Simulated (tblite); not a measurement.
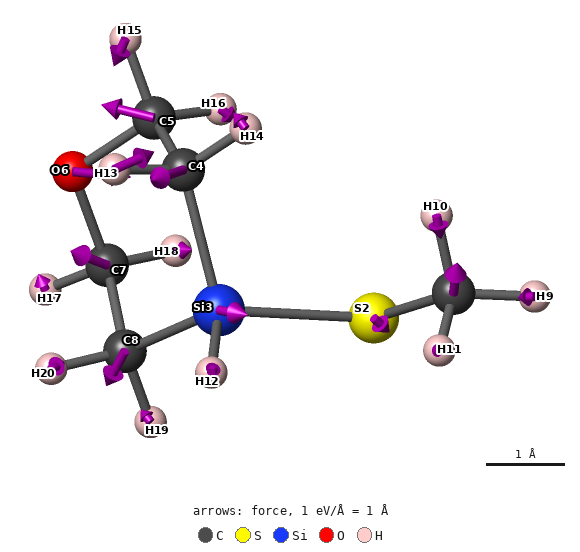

Starting geometry of C5H12OSSi with the computed forces as purple arrows. A ball-and-stick model, seen at a tilt.

These are results of GFN2-xTB geometry optimisation, gas phase in tblite, not measurements. 

### What follows when this structure is relaxed?

It isn't relaxed: the largest force vector, on a C atom, is 0.97 eV/Å. The final displacements follow the starting forces only in part (cosine between the two patterns 0.40). The largest move after the best rigid fit is that of an H atom, 0.078 Å. Largest moves by element: H 0.078 Å, S 0.059 Å, C 0.048 Å, O 0.036 Å, Si 0.022 Å. Among the contacts that change: C–Si 1.870 → 1.895 Å, C–O 1.432 → 1.408 Å, C–H 1.113 → 1.090 Å, C–Si 1.888 → 1.905 Å. Among the angles between lasting bonds that change: C–S–Si 103.2° → 99.8°, Si–C–H 106.5° → 109.8°, C–C–H 112.3° → 109.4°. Over 36 geometry steps the energy falls by 0.118 eV.

Time and hardware: the GFN2-xTB geometry optimisation behind this (20 atoms in its input) took 0.5 s of wall time on one thread of Arm Neoverse N1, with a peak memory of 0.18 GiB. The host was shared with other jobs, which can slow a run.
